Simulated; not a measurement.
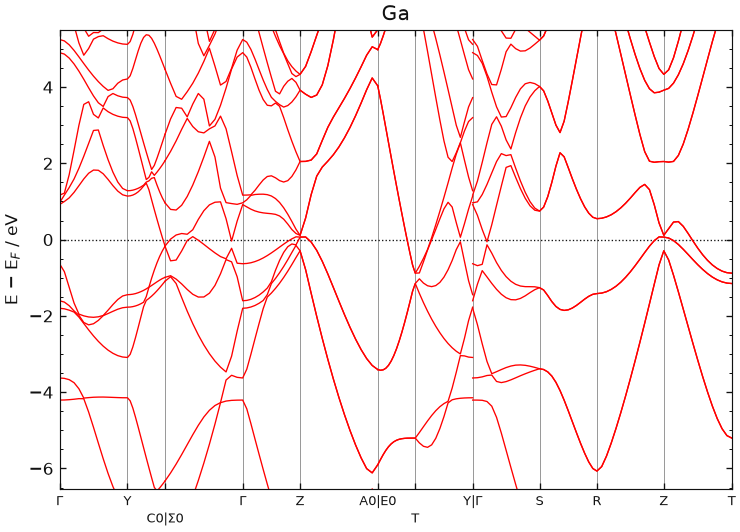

Band structure. Energies are counted from the Fermi level.

Calculation on Ga, space group Cmce (No. 64), 4 atoms in the cell, alpha type.

Level of theory: DFT PBE, scalar-relativistic, plane waves, PAW, no spin polarisation, 12×12×10 k mesh, 600 eV cutoff.

### Is there a gap at the Fermi level?

A metal: bands cross the Fermi level along this path.

### Which levels at Y lie nearest to the Fermi level?

At Y the nearest levels lie 1.44 eV below and 1.14 eV above the Fermi level.

A run of the PBE single point behind this (4 atoms in its input) took 2.9 min of wall time on 2 threads (processor not recorded). The program was a development build.
